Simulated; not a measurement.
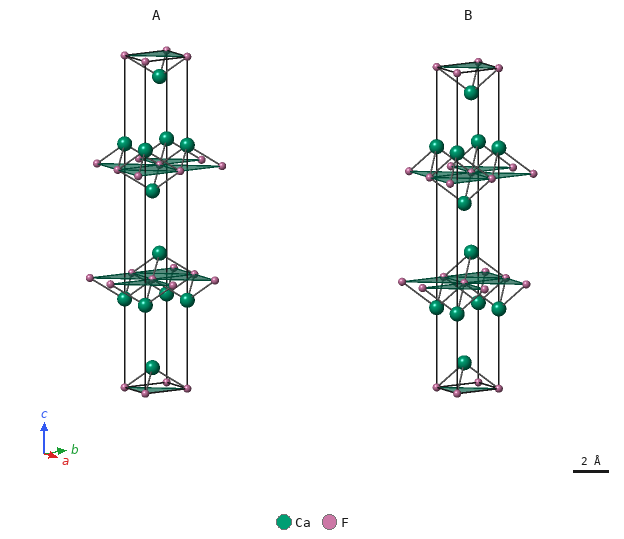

Two geometries of a crystal of Ca2F (a generated structure, set up in R-3m), drawn at one scale. One is the start of a relaxation, the other its converged end. Style: polyhedral. Shown: the conventional cell (3 times the calculation's cell), slightly off an axis. Lengths and directions refer to the drawn axes.

These are results of DFT, PAW plane waves, PBEsol, not measurements. Settings: plane-wave cutoff 420 eV; k-point mesh 6 × 6 × 6; occupations cold; smearing width 0.2879 eV; no spin polarisation; cell and atoms relaxed; at most 40 steps.

> Which one is relaxed?

Structure B is the relaxed one. The energy falls by 0.436 eV per cell of the calculation in 5 accepted moves (7 points after the start). Largest force component: 1.2 eV/Å at the start, 0.0026 eV/Å at the end. Pressure: 1.50 GPa at the start and −0.03 GPa at the end. The SCF was repeated twice at an unchanged geometry on a basis and grid sized afresh for the cell, which shifted the energy by 2.9 meV per cell of the calculation at most. The largest moves relative to the cell, 0.33 Å, are those of Ca atoms. F stays in place. The drawn cell changes as follows: a = b 3.724 → 3.696 Å (−0.8 %), c 19.481 → 18.807 Å (−3.5 %); the volume changes by −5.0 %. Near-neighbour distances that change, for instance: Ca–Ca 3.383 → 3.829 Å, Ca–F 2.516 → 2.661 Å. Among the angles between lasting bonds that change: F–Ca–F 95.5° → 88.0°, Ca–F–Ca 84.5° → 92.0°, Ca–F–Ca 95.5° → 88.0°. The space group stays R-3m (No. 166). The run took of the order of 40 core-seconds on a shared host.
